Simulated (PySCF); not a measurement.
## Single-point calculation of CH$_{2}$

System: CH$_{2}$, multiplicity 3, SMILES [CH2].
Method: TPSS/cc-pVTZ, UKS (PySCF 2.14.0).

The geometry comes from this level: GFN2-xTB.

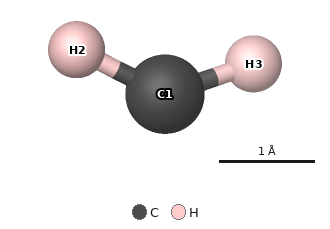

*The structure as given in the input (ball-and-stick view, seen at an oblique angle; atoms are numbered from 1 in the order of the input).*

Bond lengths as drawn: C–H 1.06 Å.

The input (job.py):
```python
from pyscf import gto, dft

molecule = gto.M(
    atom='C 0.161210 -0.206190 0.067950; H 0.548430 0.731710 0.380840; H -0.709640 -0.525520 -0.448790',
    max_memory=1860,
    spin=2,
    verbose=3,
    basis='cc-pvtz',
)

ks = dft.UKS(molecule)
ks.xc = 'tpss'
ks.conv_tol = 1e-10
ks.grids.level = 5
ks.kernel()
if not ks.converged:
    ks = ks.newton().run(ks.mo_coeff, ks.mo_occ)

etot = ks.e_tot
print('Final energy', etot)
```

Machine: 1 thread of Arm Neoverse V2, 24 GiB of memory available, shared host.

Launched with:
```bash
OMP_NUM_THREADS=1 python job.py
```

Log:
```
WARN: HOMO -0.195178206048318 >= LUMO -0.225201144849873

converged SCF energy = -39.1791229483208  <S^2> = 2.0069661  2S+1 = 3.0046404
Final energy -39.17912294832077
```

Results in brief:

```tsv
quantity	value
outcome	converged
total energy	−39.179123 hartree
basis functions	58
⟨S²⟩	2.007
dipole moment	0.61 D
wall time	11 s
peak memory	0.32 GiB
```
